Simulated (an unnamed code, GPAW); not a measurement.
# 1T-SbSBr under 1T-SrClBr, AA' in an electric field, part 2 of 3

Aim: the dipole that a field along the normal induces in 1T-SbSBr under 1T-SrClBr, AA'.

GPAW 26.7.0 and the unnamed code; unnamed-code plane waves; layer without images along its normal, relaxation of atoms and in-plane cell, with D3(BJ) dispersion (the session's first sound run).

So far. Step 2 (Relaxation): The relaxation lowered the energy of the cell by 0.284 eV.

**3. The slab's potential**

The work function is the vacuum plateau of the electrostatic potential less the Fermi level; a dipole layer lets the two faces have plateaus of their own.

This step: GPAW, PAW setups; slab in vacuum (GPAW 26.7.0).

The cell differs from the one that the last finished run ended in (c 42.744 → 25.402 Å).

Contents of run.py:

```python
import json
import numpy as np
from ase import Atoms
from gpaw import GPAW, PW

slab = Atoms(
    ['Br', 'Sb', 'S', 'Br', 'Sr', 'Cl'],
    positions=[
        [2.07422, 1.19755, 8.00000],
        [0.00000, -0.00000, 9.84683],
        [-0.00000, 2.39510, 11.12213],
        [2.07422, 1.19755, 14.06715],
        [-0.00000, 2.39510, 15.85284],
        [-0.00000, 0.00000, 17.40222]],
    cell=[[4.14843, 0.0, 0.0], [-2.07422, 3.59265, 0.0], [0.0, 0.0, 25.4022]],
    pbc=[True, True, False])

slab.calc = GPAW(mode=PW(400), xc='PBE', kpts={'size': (9, 9, 1), 'gamma': True},
                 occupations={'name': 'fermi-dirac', 'width': 0.05}, nbands='160%',
                 convergence={'density': 1e-05}, maxiter=200,
                 poissonsolver={'dipolelayer': 'xy'},
                 symmetry={'tolerance': 1e-3}, txt='slab.txt')
result = {}
energy = slab.get_potential_energy()
fermi = slab.calc.get_fermi_level()
v = slab.calc.get_electrostatic_potential().mean((0, 1)) - fermi
n = slab.calc.get_pseudo_density().mean((0, 1))
L = slab.cell[2, 2]
z = np.arange(len(v)) * L / len(v)
low, high = slab.positions[:, 2].min(), slab.positions[:, 2].max()
below, above = np.interp([low - 5.8, high + 5.8], z, v)
slopes = [np.interp(x, z, np.gradient(v, z)) for x in (low - 5.8, high + 5.8)]
eps = np.array([[slab.calc.get_eigenvalues(k, s) for k in range(len(slab.calc.get_ibz_k_points()))]
                for s in range(slab.calc.get_number_of_spins())]) - fermi
top, bottom = eps[eps < 0].max(), eps[eps > 0].min()
dipole = slab.get_dipole_moment()[2]
print(f'energy {energy:.4f} eV, Fermi level {fermi:.4f} eV, dipole {dipole:.5f} e A')
print(f'potential 5.8 A off the faces, from the Fermi level: lower {below:.4f} eV, upper {above:.4f} eV')
print(f'slope of the potential there: lower {slopes[0]:.5f}, upper {slopes[1]:.5f} eV/A')
print(f'nearest levels on the mesh: {top:.4f} and {bottom:.4f} eV')
print('magnetic moment', round(slab.get_magnetic_moment(), 3))
result.update(energy=energy, fermi=fermi, dipole=dipole, below=below, above=above, slopes=slopes, edges=[top, bottom],
              z=z.tolist(), v=v.tolist(), n=n.tolist(), positions=slab.positions.tolist(),
              forces=slab.get_forces(apply_constraint=False).tolist(), moments=slab.get_magnetic_moments().tolist())
json.dump(result, open('result.json', 'w'))
```

Run with:

```
$ OMP_NUM_THREADS=1 OPENBLAS_NUM_THREADS=1 python run.py
```

The program printed:

```text
energy -22.7891 eV, Fermi level -1.2232 eV, dipole 0.02938 e A
potential 5.8 A off the faces, from the Fermi level: lower 5.7621 eV, upper 5.4043 eV
slope of the potential there: lower -0.00000, upper 0.00002 eV/A
nearest levels on the mesh: -0.6667 and 0.5311 eV
magnetic moment 0.0
```

This step gave:

```yaml
dipole_along_the_normal: 0.02938 e·Å
levels_nearest_the_fermi_level_on_the_mesh: -0.6667, 0.5311 eV from the Fermi level
upper_work_function: 5.404 eV
lower_work_function: 5.762 eV
upper_ionisation_energy: 6.071 eV
```

The electrostatic potential energy of an electron (without an applied field's), less the Fermi level, planar mean oscillates, so the rows of the table below give means over windows of 1.91 Å about each position, cut where the curve ends. Its maxima inside the range that stand out by 2 % of the span (Å: eV): 8.8: -0.631, 10.6: -6.16, 12.6: 4.98, 14.9: -1.69, 16.7: -2.84. Its minima: 8.0: -8.90, 9.8: -13.6, 11.1: -10.5, 14.1: -9.40, 15.9: -12.5, 17.4: -9.94.

Electrostatic potential energy of an electron (without an applied field's), less the Fermi level, planar mean against z; means over each step:

| z (Å) | electrostatic potential energy of an electron (without an applied field's), less the Fermi level, planar mean (eV) |
| --- | --- |
| 0.95 | 5.74 |
| 2.86 | 5.76 |
| 4.77 | 5.76 |
| 6.68 | 3.91 |
| 8.59 | -4.75 |
| 10.50 | -9.37 |
| 12.41 | 3.13 |
| 14.32 | -4.41 |
| 16.23 | -7.32 |
| 18.14 | -0.00464 |
| 20.05 | 5.39 |
| 21.96 | 5.40 |
| 23.87 | 5.40 |

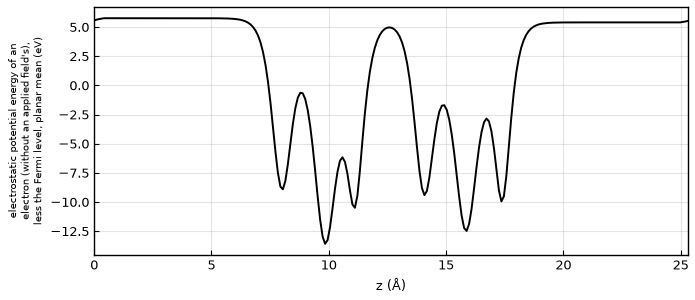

Electrostatic potential energy of an electron (without an applied field's), less the Fermi level, planar mean, plotted against z.

The pseudo valence density, planar mean oscillates, so the rows of the table below give means over windows of 1.48 Å about each position, cut where the curve ends. Its maxima inside the range that stand out by 2 % of the span (Å: e/Å³): 8.5: 0.293, 9.9: 1.03, 14.4: 0.297, 15.9: 0.524, 17.1: 0.348. Its minima: 8.9: 0.226, 12.5: 0.0397, 15.0: 0.228, 16.7: 0.289.

Table of pseudo valence density, planar mean by z; means over each step:

| z (Å) | pseudo valence density, planar mean (e/Å³) |
| --- | --- |
| 3.70 | 5.7e-6 |
| 5.18 | 6.1e-4 |
| 6.66 | 0.0591 |
| 8.14 | 0.265 |
| 9.62 | 0.609 |
| 11.10 | 0.297 |
| 12.58 | 0.0800 |
| 14.06 | 0.263 |
| 15.54 | 0.372 |
| 17.02 | 0.318 |
| 18.50 | 0.0933 |
| 19.98 | 8.9e-4 |
| 21.46 | 6.6e-6 |

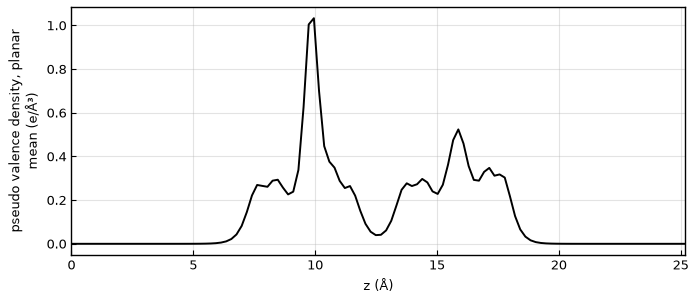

Pseudo valence density, planar mean, plotted against z.

Force by atom:

| atom | x (eV/Å) | y (eV/Å) | z (eV/Å) | size |
| --- | --- | --- | --- | --- |
| Br1 | 0.0000 | 0.0000 | -0.0754 | 0.0754 |
| Sb2 | 0.0000 | 0.0000 | -0.0480 | 0.0480 |
| S3 | 0.0000 | 0.0000 | -0.0250 | 0.0250 |
| Br4 | 0.0000 | 0.0000 | 0.0079 | 0.0079 |
| Sr5 | 0.0000 | 0.0000 | 0.0525 | 0.0525 |
| Cl6 | 0.0000 | 0.0000 | 0.0872 | 0.0872 |

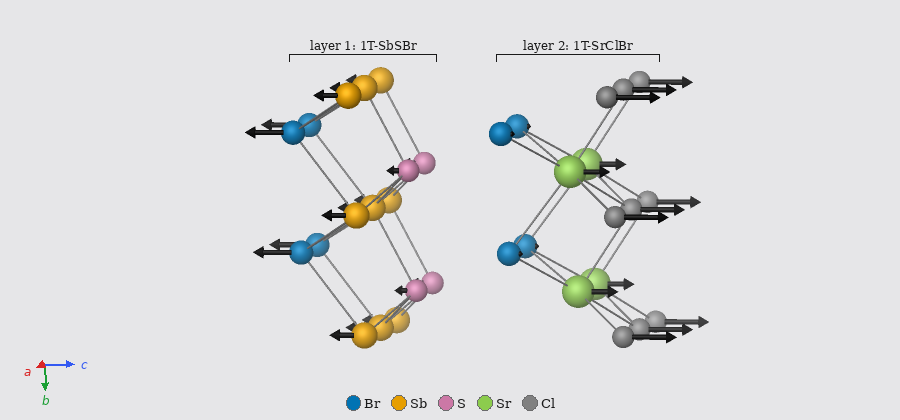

Force as arrows, the longest 0.0872 eV/Å. Bonds to atoms that aren't drawn are left out. 2×2×1 cells are drawn. Some periodic images of atoms are drawn too.

The layer is gapped, so the Fermi level lies somewhere inside the gap, set by smearing and numerics, and these work functions are no property of the material; the band edges below the vacuum level are. The potential is flat to 1.7e-5 eV/Å where it is read, so the vacuum is wide enough. The geometry is the other program's minimum (found with a dispersion term); here the largest force on a free atom is 0.087 eV/Å.

**4. In a field**

A uniform field along the normal polarises the slab; the atoms stay fixed, so this is the electronic response alone.

run.py, as its differences from that of step 3:

```diff
@@ -4,2 +4,3 @@
 from gpaw import GPAW, PW
+from gpaw.external import ConstantElectricField
 
@@ -21,2 +22,3 @@
                  poissonsolver={'dipolelayer': 'xy'},
+                 external=ConstantElectricField(-0.2, [0, 0, 1]),
                  symmetry={'tolerance': 1e-3}, txt='slab.txt')
```

The program printed:

```text
energy -22.7980 eV, Fermi level -1.0402 eV, dipole -0.11811 e A
potential 5.8 A off the faces, from the Fermi level: lower 4.6620 eV, upper 6.0960 eV
slope of the potential there: lower 0.00001, upper 0.00005 eV/A
nearest levels on the mesh: -0.6792 and 0.5379 eV
magnetic moment 0.0
```

Numbers from this step:

- dipole along the normal: -0.1181 e·Å
- levels nearest the Fermi level on the mesh: -0.6792, 0.5379 eV from the Fermi level
- potential below the slab, the applied field's own ramp left out: 4.662 eV from the Fermi level
- potential above the slab, the applied field's own ramp left out: 6.096 eV from the Fermi level

The electrostatic potential energy of an electron (without an applied field's), less the Fermi level, planar mean oscillates, so the rows of the table below give means over windows of 1.91 Å about each position, cut where the curve ends. Its maxima inside the range that stand out by 2 % of the span (Å: eV): 8.8: -1.40, 10.6: -6.59, 12.6: 4.83, 14.9: -1.51, 16.7: -2.41, 23.6: 6.10. Its minima: 8.0: -9.81, 9.8: -14.1, 11.1: -10.8, 14.1: -9.37, 15.9: -12.2, 17.4: -9.41.

The electrostatic potential energy of an electron (without an applied field's), less the Fermi level, planar mean by z; means over each step:

| z (Å) | electrostatic potential energy of an electron (without an applied field's), less the Fermi level, planar mean (eV) |
| --- | --- |
| 0.95 | 4.73 |
| 2.86 | 4.66 |
| 4.77 | 4.66 |
| 6.68 | 2.85 |
| 8.59 | -5.56 |
| 10.50 | -9.82 |
| 12.41 | 2.96 |
| 14.32 | -4.33 |
| 16.23 | -6.96 |
| 18.14 | 0.613 |
| 20.05 | 6.08 |
| 21.96 | 6.10 |
| 23.87 | 6.10 |

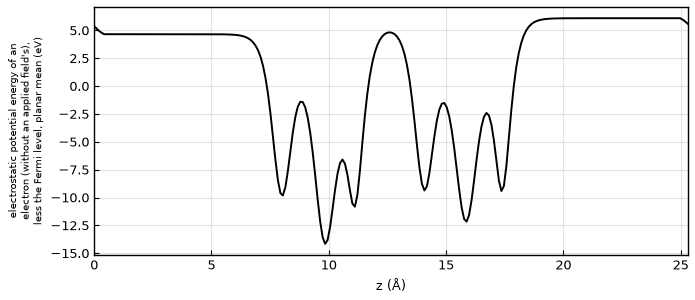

Electrostatic potential energy of an electron (without an applied field's), less the Fermi level, planar mean, plotted against z.

Force by atom:

| atom | x (eV/Å) | y (eV/Å) | z (eV/Å) | size |
| --- | --- | --- | --- | --- |
| Br1 | 0.000 | 0.000 | -0.036 | 0.036 |
| Sb2 | 0.000 | 0.000 | -0.110 | 0.110 |
| S3 | 0.000 | 0.000 | -0.005 | 0.005 |
| Br4 | 0.000 | 0.000 | 0.067 | 0.067 |
| Sr5 | 0.000 | 0.000 | -0.072 | 0.072 |
| Cl6 | 0.000 | 0.000 | 0.157 | 0.157 |

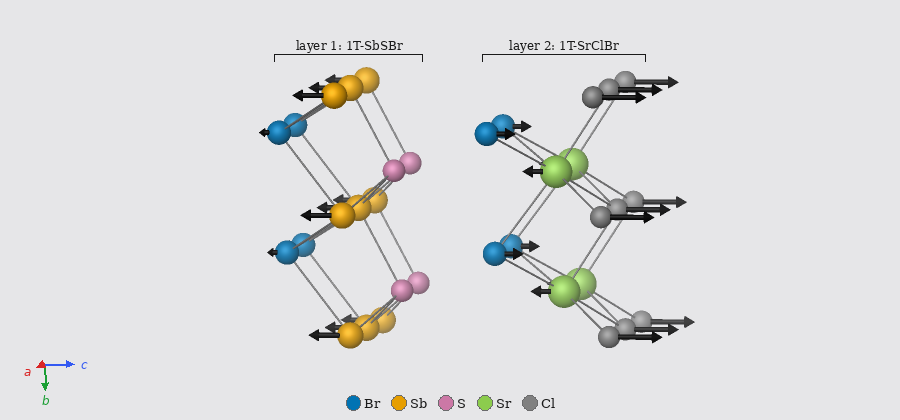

Force as arrows, the longest 0.157 eV/Å. Bonds to atoms that aren't drawn are left out. 2×2×1 cells are drawn. Some periodic images of atoms are drawn too.

The dipole is now -0.118 e Å, against 0.029 in the run without a field.

**5. Field on**

run.py, as its differences from that of step 4:

```diff
@@ -22,3 +22,3 @@
                  poissonsolver={'dipolelayer': 'xy'},
-                 external=ConstantElectricField(-0.2, [0, 0, 1]),
+                 external=ConstantElectricField(-0.1, [0, 0, 1]),
                  symmetry={'tolerance': 1e-3}, txt='slab.txt')
```

The program printed:

```text
energy -22.7899 eV, Fermi level -1.1315 eV, dipole -0.04431 e A
potential 5.8 A off the faces, from the Fermi level: lower 5.2118 eV, upper 5.7497 eV
slope of the potential there: lower 0.00000, upper 0.00004 eV/A
nearest levels on the mesh: -0.6730 and 0.5347 eV
magnetic moment 0.0
```

This step gave:

```
dipole along the normal                                         : -0.04431 e·Å
levels nearest the Fermi level on the mesh                      : -0.6730, 0.5347 eV from the Fermi level
potential below the slab, the applied field's own ramp left out : 5.212 eV from the Fermi level
potential above the slab, the applied field's own ramp left out : 5.750 eV from the Fermi level
```

The electrostatic potential energy of an electron (without an applied field's), less the Fermi level, planar mean oscillates, so the rows of the table below give means over windows of 1.91 Å about each position, cut where the curve ends. Its maxima inside the range that stand out by 2 % of the span (Å: eV): 8.8: -1.02, 10.6: -6.38, 12.6: 4.90, 14.9: -1.60, 16.7: -2.62. Its minima: 8.0: -9.36, 9.8: -13.9, 11.1: -10.7, 14.1: -9.38, 15.9: -12.3, 17.4: -9.68.

Table of electrostatic potential energy of an electron (without an applied field's), less the Fermi level, planar mean by z; means over each step:

| z (Å) | electrostatic potential energy of an electron (without an applied field's), less the Fermi level, planar mean (eV) |
| --- | --- |
| 0.95 | 5.24 |
| 2.86 | 5.21 |
| 4.77 | 5.21 |
| 6.68 | 3.38 |
| 8.59 | -5.16 |
| 10.50 | -9.60 |
| 12.41 | 3.04 |
| 14.32 | -4.37 |
| 16.23 | -7.14 |
| 18.14 | 0.304 |
| 20.05 | 5.73 |
| 21.96 | 5.75 |
| 23.87 | 5.75 |

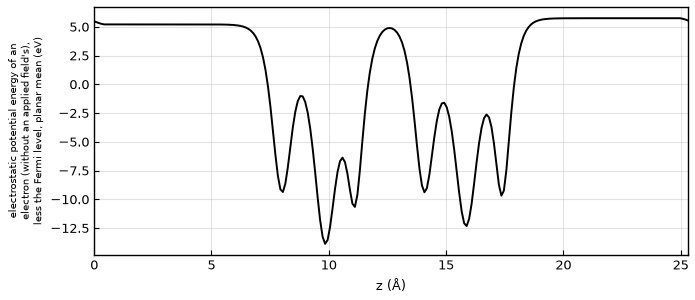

Electrostatic potential energy of an electron (without an applied field's), less the Fermi level, planar mean against z.

Force by atom:

| atom | x (eV/Å) | y (eV/Å) | z (eV/Å) | size |
| --- | --- | --- | --- | --- |
| Br1 | 0.000 | 0.000 | -0.055 | 0.055 |
| Sb2 | 0.000 | 0.000 | -0.080 | 0.080 |
| S3 | 0.000 | 0.000 | -0.016 | 0.016 |
| Br4 | 0.000 | 0.000 | 0.038 | 0.038 |
| Sr5 | 0.000 | 0.000 | -0.010 | 0.010 |
| Cl6 | 0.000 | 0.000 | 0.122 | 0.122 |

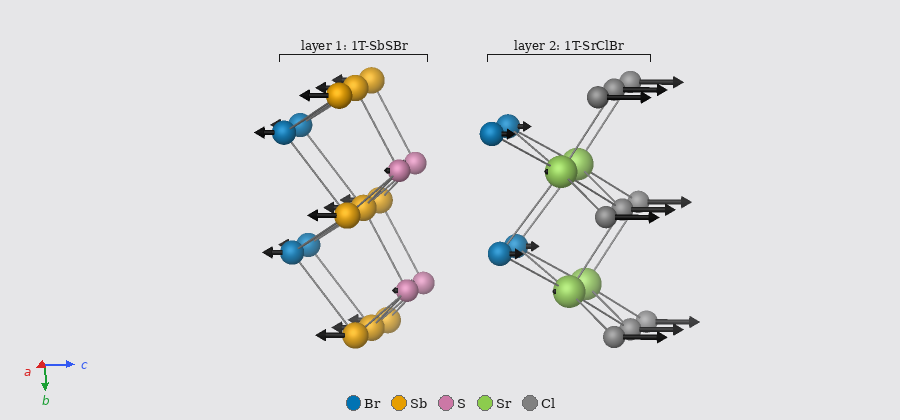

Force as arrows, the longest 0.122 eV/Å. Bonds to atoms that aren't drawn are left out. 2×2×1 cells are drawn. Some periodic images of atoms are drawn too.

The dipole is now -0.0443 e Å, against 0.029 in the run without a field.

**6. In a field**

run.py, as its differences from that of step 5:

```diff
@@ -22,3 +22,3 @@
                  poissonsolver={'dipolelayer': 'xy'},
-                 external=ConstantElectricField(-0.1, [0, 0, 1]),
+                 external=ConstantElectricField(-0.05, [0, 0, 1]),
                  symmetry={'tolerance': 1e-3}, txt='slab.txt')
```

The program printed:

```text
energy -22.7886 eV, Fermi level -1.1774 eV, dipole -0.00745 e A
potential 5.8 A off the faces, from the Fermi level: lower 5.4868 eV, upper 5.5771 eV
slope of the potential there: lower -0.00000, upper 0.00003 eV/A
nearest levels on the mesh: -0.6699 and 0.5329 eV
magnetic moment 0.0
```

The electrostatic potential energy of an electron (without an applied field's), less the Fermi level, planar mean oscillates, so the rows of the table below give means over windows of 1.91 Å about each position, cut where the curve ends. Its maxima inside the range that stand out by 2 % of the span (Å: eV): 8.8: -0.824, 10.6: -6.27, 12.6: 4.94, 14.9: -1.65, 16.7: -2.73. Its minima: 8.0: -9.13, 9.8: -13.7, 11.1: -10.6, 14.1: -9.39, 15.9: -12.4, 17.4: -9.81.

The electrostatic potential energy of an electron (without an applied field's), less the Fermi level, planar mean by z; means over each step:

| z (Å) | electrostatic potential energy of an electron (without an applied field's), less the Fermi level, planar mean (eV) |
| --- | --- |
| 0.95 | 5.49 |
| 2.86 | 5.49 |
| 4.77 | 5.48 |
| 6.68 | 3.65 |
| 8.59 | -4.96 |
| 10.50 | -9.49 |
| 12.41 | 3.08 |
| 14.32 | -4.39 |
| 16.23 | -7.23 |
| 18.14 | 0.150 |
| 20.05 | 5.56 |
| 21.96 | 5.58 |
| 23.87 | 5.58 |

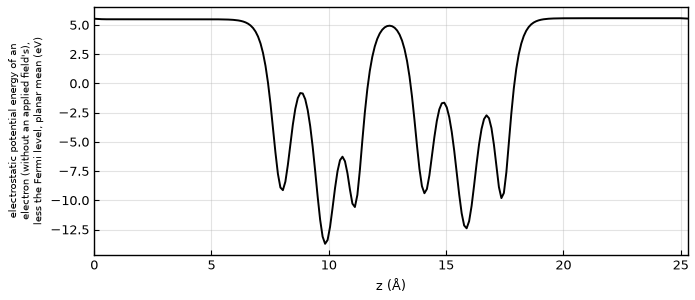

Electrostatic potential energy of an electron (without an applied field's), less the Fermi level, planar mean, plotted against z.

**7. In a field**

run.py, as its differences from that of step 6:

```diff
@@ -22,3 +22,3 @@
                  poissonsolver={'dipolelayer': 'xy'},
-                 external=ConstantElectricField(-0.05, [0, 0, 1]),
+                 external=ConstantElectricField(0.05, [0, 0, 1]),
                  symmetry={'tolerance': 1e-3}, txt='slab.txt')
```

The program printed:

```text
energy -22.7915 eV, Fermi level -1.2693 eV, dipole 0.06634 e A
potential 5.8 A off the faces, from the Fermi level: lower 6.0378 eV, upper 5.2321 eV
slope of the potential there: lower -0.00002, upper 0.00002 eV/A
nearest levels on the mesh: -0.6636 and 0.5293 eV
magnetic moment 0.0
```

The electrostatic potential energy of an electron (without an applied field's), less the Fermi level, planar mean oscillates, so the rows of the table below give means over windows of 1.91 Å about each position, cut where the curve ends. Its maxima inside the range that stand out by 2 % of the span (Å: eV): 3.3: 6.04, 8.8: -0.438, 10.6: -6.05, 12.6: 5.01, 14.9: -1.74, 16.7: -2.94. Its minima: 8.0: -8.68, 9.8: -13.4, 11.1: -10.4, 14.1: -9.41, 15.9: -12.6, 17.4: -10.1.

Electrostatic potential energy of an electron (without an applied field's), less the Fermi level, planar mean against z; means over each step:

| z (Å) | electrostatic potential energy of an electron (without an applied field's), less the Fermi level, planar mean (eV) |
| --- | --- |
| 0.95 | 6.00 |
| 2.86 | 6.04 |
| 4.77 | 6.03 |
| 6.68 | 4.18 |
| 8.59 | -4.55 |
| 10.50 | -9.26 |
| 12.41 | 3.17 |
| 14.32 | -4.43 |
| 16.23 | -7.41 |
| 18.14 | -0.159 |
| 20.05 | 5.22 |
| 21.96 | 5.23 |
| 23.87 | 5.23 |

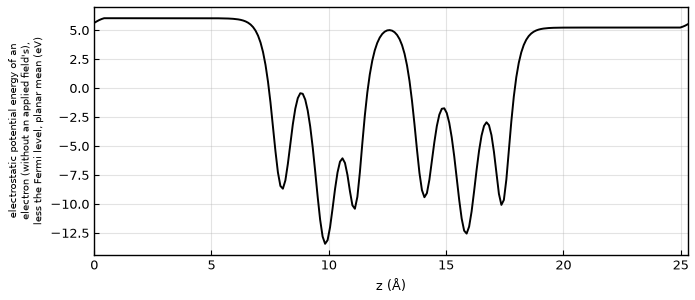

Electrostatic potential energy of an electron (without an applied field's), less the Fermi level, planar mean against z.

**8. In a field**

run.py, as its differences from that of step 7:

```diff
@@ -22,3 +22,3 @@
                  poissonsolver={'dipolelayer': 'xy'},
-                 external=ConstantElectricField(0.05, [0, 0, 1]),
+                 external=ConstantElectricField(0.1, [0, 0, 1]),
                  symmetry={'tolerance': 1e-3}, txt='slab.txt')
```

The program printed:

```text
energy -22.7958 eV, Fermi level -1.3154 eV, dipole 0.10323 e A
potential 5.8 A off the faces, from the Fermi level: lower 6.3134 eV, upper 5.0598 eV
slope of the potential there: lower -0.00002, upper 0.00001 eV/A
nearest levels on the mesh: -0.6604 and 0.5273 eV
magnetic moment 0.0
```

(Part 2 of 3 ends here.)

[Logs are printed without paths, hosts, clocks, repeated set-up lines and the standing remarks that a program may print on its own settings, such as how far it seeks lower states.]

[Hosts, paths, dates, database ids (printed as entryN), source tags and the programs' standing remarks are cut or masked in the printed files.]
